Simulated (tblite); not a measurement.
C₆H₈OSi: geometry relaxation

C₆H₈OSi, computed with GFN2-xTB geometry optimisation, gas phase (tblite 0.8.0).

It belongs to a series of runs on one base structure; here: H on C replaced by ethynyl.

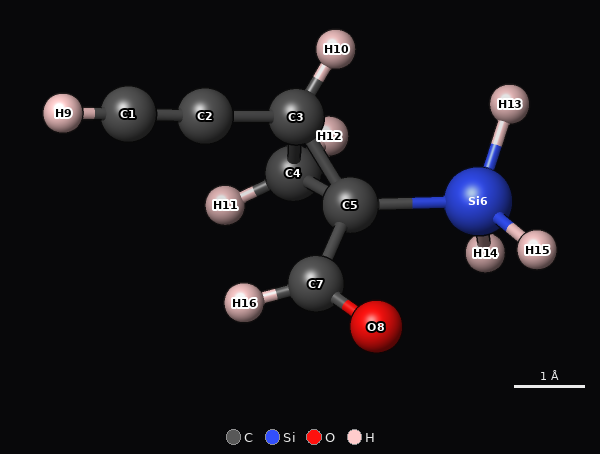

Fig. 1: The structure as given in the input (ball-and-stick view, seen at a tilt; atoms are numbered from 1 in the order of the input). Bond lengths as drawn: C–C 1.24 to 1.54 Å, C–H 1.06 to 1.12 Å, C–O 1.24 Å, C–Si 1.88 Å and H–Si 1.45 to 1.49 Å.

**The input**
```
{"job": {"kind": "relax", "xc": "GFN2-xTB", "basis": "xTB"}, "charge": 0, "multiplicity": 1}
C      3.108000    -0.954800     0.227900
C      1.937500    -0.727200     0.553700
C      0.555000    -0.466900     0.963100
C     -0.442900    -1.209600     0.060900
C     -0.372100     0.292800     0.070400
Si    -1.961900     1.023800     0.763000
C      0.288100     1.001700    -1.062800
O     -0.059900     2.178000    -1.238400
H      4.107300    -1.136300    -0.059300
H      0.326300    -0.481000     2.063300
H      0.024000    -1.789500    -0.753000
H     -1.243200    -1.714600     0.651800
H     -2.162600     0.630700     2.186000
H     -3.036500     0.354900    -0.018000
H     -2.107900     2.448200     0.539000
H      1.033300     0.558700    -1.691500
```

The first line tells a small driver script what to run in tblite; the rest is the geometry in Å.

Run on 1 CPU thread, shared host.

Launch command:
```bash
OMP_NUM_THREADS=1 python <driver script> task.json out
```

**Output**
```
step      E/eV     max force
  0    -614.59689    3.679
  1    -614.58303    8.154
  2    -614.89115    2.062
  3    -614.93091    2.573
  4    -614.99874    0.614
  5    -615.02151    0.397
  6    -615.03535    0.478
  7    -615.05307    0.263
  8    -615.06147    0.202
  9    -615.06721    0.180
 10    -615.07136    0.184
 11    -615.07588    0.166
 12    -615.08052    0.180
 13    -615.08564    0.166
 14    -615.09090    0.190
 15    -615.09609    0.184
 16    -615.10111    0.193
 17    -615.10667    0.213
 18    -615.11379    0.218
 19    -615.12207    0.274
 20    -615.12970    0.289
 21    -615.13602    0.250
 22    -615.14190    0.202
 23    -615.14777    0.207
 24    -615.15289    0.206
 25    -615.15649    0.199
 26    -615.15919    0.159
 27    -615.16215    0.195
 28    -615.16569    0.175
 29    -615.16916    0.143
 30    -615.17199    0.123
 31    -615.17436    0.140
 32    -615.17679    0.162
 33    -615.17962    0.132
 34    -615.18224    0.131
 35    -615.18434    0.126
 36    -615.18607    0.139
 37    -615.18820    0.128
 38    -615.18955    0.100
 39    -615.19062    0.073
 40    -615.19120    0.071
 41    -615.19171    0.074
 42    -615.19236    0.066
 43    -615.19313    0.077
 44    -615.19377    0.070
 45    -615.19412    0.041
 46    -615.19434    0.041
 47    -615.19464    0.048
 48    -615.19516    0.082
 49    -615.19594    0.106
 50    -615.19678    0.093
 51    -615.19746    0.066
 52    -615.19804    0.060
 53    -615.19865    0.062
 54    -615.19934    0.081
 55    -615.20007    0.072
 56    -615.20081    0.076
 57    -615.20167    0.086
 58    -615.20276    0.082
 59    -615.20404    0.111
 60    -615.20530    0.089
 61    -615.20655    0.109
 62    -615.20746    0.074
 63    -615.20841    0.089
 64    -615.20945    0.092
 65    -615.21047    0.076
 66    -615.21138    0.074
 67    -615.21248    0.075
 68    -615.21357    0.087
 69    -615.21451    0.098
 70    -615.21511    0.087
 71    -615.21575    0.067
 72    -615.21639    0.053
 73    -615.21733    0.070
 74    -615.21779    0.071
 75    -615.21842    0.069
 76    -615.21890    0.065
 77    -615.21931    0.040
 78    -615.21955    0.027
 79    -615.21971    0.033
 80    -615.21989    0.043
 81    -615.22019    0.050
 82    -615.22058    0.056
 83    -615.22092    0.037
 84    -615.22110    0.028
 85    -615.22119    0.024
 86    -615.22130    0.033
 87    -615.22148    0.038
 88    -615.22171    0.045
 89    -615.22191    0.036
 90    -615.22202    0.023
 91    -615.22207    0.020
 92    -615.22212    0.018
 93    -615.22220    0.029
 94    -615.22232    0.034
 95    -615.22246    0.032
 96    -615.22258    0.026
 97    -615.22264    0.015
 98    -615.22267    0.015
 99    -615.22269    0.014
100    -615.22273    0.019
101    -615.22279    0.027
102    -615.22287    0.025
103    -615.22291    0.013
104    -615.22293    0.015
105    -615.22293    0.031
106    -615.22294    0.010
107    -615.22296    0.016
108    -615.22298    0.033
109    -615.22299    0.030
110    -615.22301    0.012
111    -615.22301    0.005
```

**Trajectory as extended XYZ (Å, eV, eV/Å), 7 of the 112 frames kept, from step=0 to step=111**
```
16
Properties=species:S:1:pos:R:3:forces:R:3 step=0 energy=-614.59689
C     3.1080   -0.9548    0.2279   -3.4200   0.7170   0.9660
C     1.9375   -0.7272    0.5537    2.5790  -0.0480  -0.2270
C     0.5550   -0.4669    0.9631    0.7540  -1.5840   0.2660
C    -0.4429   -1.2096    0.0609    0.6400  -0.6930   1.0220
C    -0.3721    0.2928    0.0704    0.3000  -0.1610  -0.9520
Si   -1.9619    1.0238    0.7630   -0.7930   0.2340   0.0010
C     0.2881    1.0017   -1.0628   -2.2590   2.7270   0.9980
O    -0.0599    2.1780   -1.2384    0.8960  -1.8240  -0.1900
H     4.1073   -1.1363   -0.0593   -0.3080   0.0020   0.0600
H     0.3263   -0.4810    2.0633    0.5400   0.1220  -1.1340
H     0.0240   -1.7895   -0.7530   -0.5630   0.3690   0.4590
H    -1.2432   -1.7146    0.6518    0.5250   0.4650  -1.0070
H    -2.1626    0.6307    2.1860    0.2510   0.1070  -0.3760
H    -3.0365    0.3549   -0.0180    0.2180   0.0650   0.1670
H    -2.1079    2.4482    0.5390    0.1360   0.1010   0.1630
H     1.0333    0.5587   -1.6915    0.5040  -0.5990  -0.2160
16
Properties=species:S:1:pos:R:3:forces:R:3 step=18 energy=-615.11379
C     3.0704   -0.8616    0.2796    0.0030  -0.0080  -0.0020
C     1.9326   -0.6450    0.5868    0.0570  -0.0220   0.1240
C     0.5535   -0.5433    0.9455   -0.0060  -0.1890   0.0580
C    -0.3986   -1.2659    0.0541    0.0290   0.0870  -0.0680
C    -0.4168    0.2488    0.0800   -0.1090   0.0180  -0.1660
Si   -1.9821    1.0674    0.7642   -0.0970   0.0310   0.0760
C     0.1989    0.9597   -1.0344    0.0410   0.1750  -0.1240
O    -0.1026    2.0778   -1.3712   -0.0860  -0.0650  -0.0140
H     4.0656   -1.0470    0.0070    0.0330   0.0780   0.0110
H     0.3702   -0.5187    2.0105   -0.0210  -0.0200   0.0940
H     0.0435   -1.7299   -0.8195   -0.1540  -0.1010   0.0520
H    -1.2555   -1.7756    0.4783    0.1710   0.0230  -0.0720
H    -2.0432    0.6725    2.1796   -0.0510   0.0000  -0.0330
H    -3.0777    0.4358    0.0040    0.0830   0.1220   0.1190
H    -1.9760    2.5174    0.6442    0.0340  -0.0600   0.0050
H     1.0102    0.4166   -1.5527    0.0710  -0.0690  -0.0600
16
Properties=species:S:1:pos:R:3:forces:R:3 step=37 energy=-615.18820
C     3.0827   -0.7053    0.3988   -0.0110  -0.0070  -0.0140
C     1.9102   -0.6785    0.6465    0.0320   0.0620  -0.0340
C     0.5091   -0.6436    0.9154    0.0300  -0.1170  -0.0060
C    -0.4264   -1.3212   -0.0241   -0.0080  -0.0020   0.0130
C    -0.4240    0.1937    0.0409   -0.0080  -0.0160  -0.0410
Si   -1.8917    1.1178    0.8140    0.0290   0.0260   0.0020
C     0.1494    0.8722   -1.1201   -0.0110   0.1130  -0.0250
O    -0.3230    1.8773   -1.5936    0.0360  -0.1160   0.0410
H     4.1083   -0.7343    0.1806   -0.0040  -0.0050   0.0350
H     0.2688   -0.6727    1.9725   -0.0120   0.0490   0.0000
H     0.0008   -1.7861   -0.9044   -0.0640   0.0220   0.0370
H    -1.2933   -1.8275    0.3750    0.0450  -0.0230  -0.0070
H    -1.9715    0.6557    2.2039    0.0070  -0.0270   0.0540
H    -3.1152    0.7076    0.1292   -0.0010   0.0180  -0.0770
H    -1.6475    2.5504    0.7789    0.0010   0.0020   0.0040
H     1.0559    0.4036   -1.5573   -0.0590   0.0210   0.0180
16
Properties=species:S:1:pos:R:3:forces:R:3 step=56 energy=-615.20081
C     3.1167   -0.6833    0.4238   -0.0630   0.0020  -0.0170
C     1.9320   -0.6656    0.6089    0.0590  -0.0210   0.0140
C     0.5328   -0.6600    0.8899    0.0040   0.0300   0.0180
C    -0.4360   -1.3454   -0.0067    0.0330  -0.0190   0.0050
C    -0.4308    0.1709    0.0418   -0.0360  -0.0350  -0.0330
Si   -1.8768    1.1342    0.8049   -0.0110   0.0190   0.0050
C     0.0999    0.8557   -1.1338    0.0010   0.0080   0.0080
O    -0.4116    1.8519   -1.5847    0.0270  -0.0690   0.0190
H     4.1516   -0.6974    0.2511   -0.0260   0.0040  -0.0080
H     0.3130   -0.6763    1.9520    0.0060   0.0300   0.0230
H    -0.0618   -1.8224   -0.9019    0.0350   0.0240  -0.0150
H    -1.2703   -1.8629    0.4445   -0.0190   0.0560  -0.0170
H    -2.0398    0.5982    2.1608   -0.0250  -0.0520   0.0370
H    -3.0722    0.8473    0.0150    0.0130   0.0170  -0.0140
H    -1.5593    2.5517    0.8852    0.0250  -0.0050  -0.0060
H     1.0050    0.4123   -1.5947   -0.0240   0.0110  -0.0210
16
Properties=species:S:1:pos:R:3:forces:R:3 step=74 energy=-615.21779
C     3.1268   -0.6712    0.4010   -0.0530   0.0260  -0.0120
C     1.9496   -0.6285    0.6253    0.0280  -0.0060  -0.0320
C     0.5529   -0.6224    0.9194    0.0020   0.0270   0.0030
C    -0.4020   -1.3598    0.0491    0.0040  -0.0180   0.0010
C    -0.4383    0.1530    0.0479    0.0170  -0.0230  -0.0420
Si   -1.8774    1.1390    0.7940    0.0380  -0.0120  -0.0260
C     0.0409    0.8184   -1.1571    0.0460   0.0520   0.0130
O    -0.4777    1.8282   -1.5702    0.0020  -0.0290   0.0270
H     4.1571   -0.6942    0.2025   -0.0300   0.0040   0.0060
H     0.3408   -0.5936    1.9831   -0.0060   0.0040   0.0040
H    -0.0083   -1.8452   -0.8333    0.0080  -0.0150  -0.0030
H    -1.2285   -1.8806    0.5067   -0.0210  -0.0030   0.0210
H    -2.2551    0.4261    2.0216   -0.0010  -0.0010   0.0140
H    -2.9807    1.1011   -0.1570   -0.0310   0.0190  -0.0020
H    -1.4050    2.4803    1.1096   -0.0120  -0.0010   0.0180
H     0.8971    0.3584   -1.6866    0.0110  -0.0250   0.0100
16
Properties=species:S:1:pos:R:3:forces:R:3 step=92 energy=-615.22212
C     3.1083   -0.6399    0.3722   -0.0050   0.0140  -0.0070
C     1.9356   -0.6137    0.6182    0.0140  -0.0040   0.0040
C     0.5426   -0.6163    0.9253    0.0050   0.0020   0.0010
C    -0.4037   -1.3782    0.0669   -0.0040   0.0060  -0.0030
C    -0.4503    0.1333    0.0321    0.0050  -0.0010   0.0020
Si   -1.8774    1.1337    0.7827    0.0090  -0.0010   0.0110
C     0.0583    0.8036   -1.1578    0.0020  -0.0030   0.0030
O    -0.4323    1.8311   -1.5602    0.0080  -0.0010   0.0010
H     4.1352   -0.6534    0.1600   -0.0010   0.0030  -0.0010
H     0.3349   -0.5637    1.9887   -0.0090  -0.0090   0.0000
H     0.0005   -1.8847   -0.7992   -0.0070   0.0040  -0.0020
H    -1.2305   -1.8919    0.5337   -0.0050   0.0070   0.0040
H    -2.2945    0.3779    1.9735   -0.0030   0.0100  -0.0070
H    -2.9731    1.1946   -0.1755   -0.0050  -0.0130  -0.0120
H    -1.3747    2.4447    1.1746    0.0050  -0.0080   0.0050
H     0.9135    0.3319   -1.6793   -0.0080  -0.0070   0.0000
16
Properties=species:S:1:pos:R:3:forces:R:3 step=111 energy=-615.22301
C     3.1043   -0.6149    0.3611    0.0030   0.0010  -0.0010
C     1.9338   -0.6147    0.6183   -0.0030   0.0030   0.0000
C     0.5413   -0.6246    0.9284    0.0010   0.0010   0.0020
C    -0.4104   -1.3818    0.0715    0.0020  -0.0020   0.0010
C    -0.4496    0.1294    0.0364    0.0000  -0.0010   0.0000
Si   -1.8736    1.1359    0.7829    0.0020   0.0000  -0.0010
C     0.0661    0.7929   -1.1543   -0.0040   0.0010  -0.0020
O    -0.4025    1.8323   -1.5517    0.0020   0.0030   0.0010
H     4.1301   -0.6134    0.1430   -0.0020  -0.0010   0.0010
H     0.3337   -0.5745    1.9919   -0.0020  -0.0030   0.0030
H    -0.0137   -1.8908   -0.7963    0.0010  -0.0010  -0.0020
H    -1.2390   -1.8891    0.5422    0.0000  -0.0010   0.0010
H    -2.3179    0.3749    1.9596    0.0000  -0.0010   0.0010
H    -2.9531    1.2110   -0.1934   -0.0010   0.0010   0.0000
H    -1.3622    2.4355    1.1999    0.0030   0.0010  -0.0040
H     0.9052    0.3009   -1.6834   -0.0020   0.0000   0.0000
```

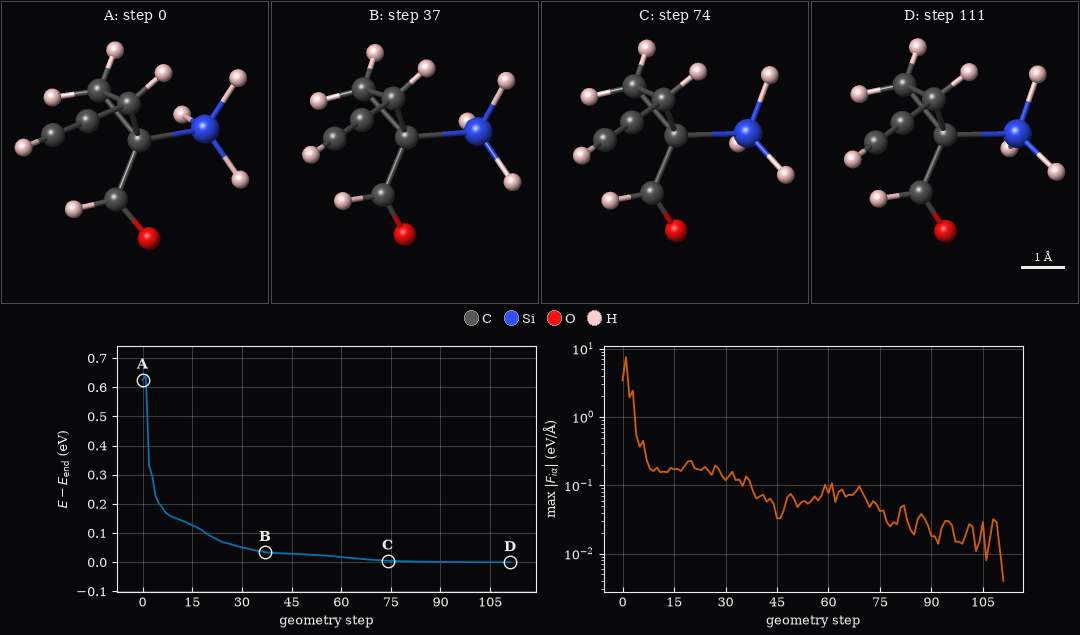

Fig. 2: Frames of the relaxation (ball-and-stick view, seen at a tilt) above the curves, on which the letters mark them (steps are counted from 0).

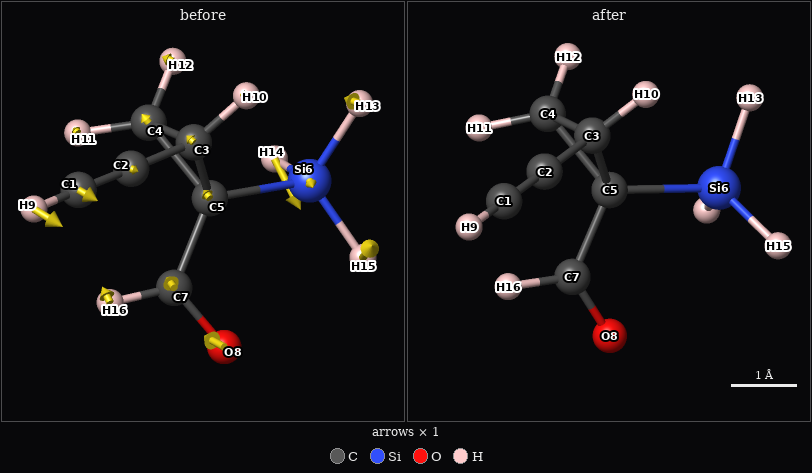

Fig. 3: Before (left) and after (right) the relaxation, at one scale (ball-and-stick view, seen at a tilt). The yellow arrows give the displacements, at true length. The largest move after the best rigid fit is that of H15, 1.00 Å. Largest moves by element: H 1.00 Å, O 0.59 Å, C 0.35 Å, Si 0.16 Å. Among the contacts that change: C3–C4 1.537 → 1.488 Å, C3–H10 1.124 → 1.085 Å, C2–C3 1.465 → 1.427 Å, C1–C2 1.236 → 1.198 Å. Among the angles that change: C4–C5–Si6 110.5° → 122.7°, C2–C3–C4 111.3° → 120.2°, Si6–C5–C7 118.0° → 110.2°. The energy falls by 0.626 eV in 111 geometry steps. The largest force component goes from 3.4 to 0.004 eV/Å. (Atoms are counted from 1 in the order of the input.)

**Results in brief**

- outcome: converged
- total energy: −615.2230 eV
- wall time: 0.61 s
- peak memory: 0.18 GiB

Hardware used: one thread of Arm Neoverse V2. The machine was shared with other jobs.
